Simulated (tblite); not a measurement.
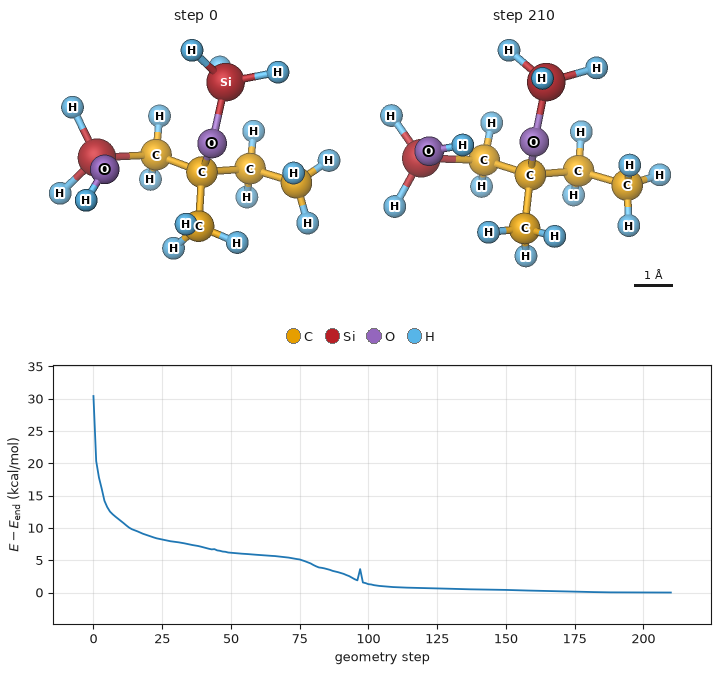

First and last geometry of a relaxation of C5H16O2Si2, with the history of the run. The picture is a ball-and-stick view, seen face on.

Level of theory: tblite 0.8.0, GFN2-xTB geometry optimisation, gas phase. 

**What do the curves and the structures tell?**

It converged. The energy falls by 30.4 kcal/mol in 210 geometry steps. The largest move after the best rigid fit is that of an H atom, 1.95 Å. By element the largest moves are H 1.95 Å, O 0.55 Å, Si 0.42 Å, C 0.20 Å. Among the contacts that change: O–Si 1.708 → 1.620 Å, O–Si 1.686 → 1.615 Å, C–Si 1.846 → 1.914 Å, C–H 1.140 → 1.092 Å. Bond angles that change, for instance: C–O–Si 114.5° → 133.3°, O–Si–H 109.0° → 98.3°, Si–O–H 111.8° → 118.5°. Among other motions, groups turn about O–Si by about 125°, O–Si by about 55°, C–C by about 40°. The run took 4 s on 1 thread of Arm Neoverse N1, on a shared host.

```
step  E − E(0), kcal/mol
   0                0.00
   1              -10.08
   2              -12.61
   3              -14.34
   4              -16.22
   5              -17.19
   6              -17.89
   7              -18.31
   8              -18.67
   9              -19.01
  10              -19.35
  21              -21.75
  31              -22.65
  42              -23.65
  52              -24.33
  63              -24.70
  73              -25.18
  84              -26.68
  94              -28.12
 105              -29.43
 115              -29.68
 126              -29.80
 136              -29.92
 147              -29.98
 157              -30.11
 168              -30.21
 178              -30.31
 189              -30.40
 199              -30.41
 210              -30.42
```
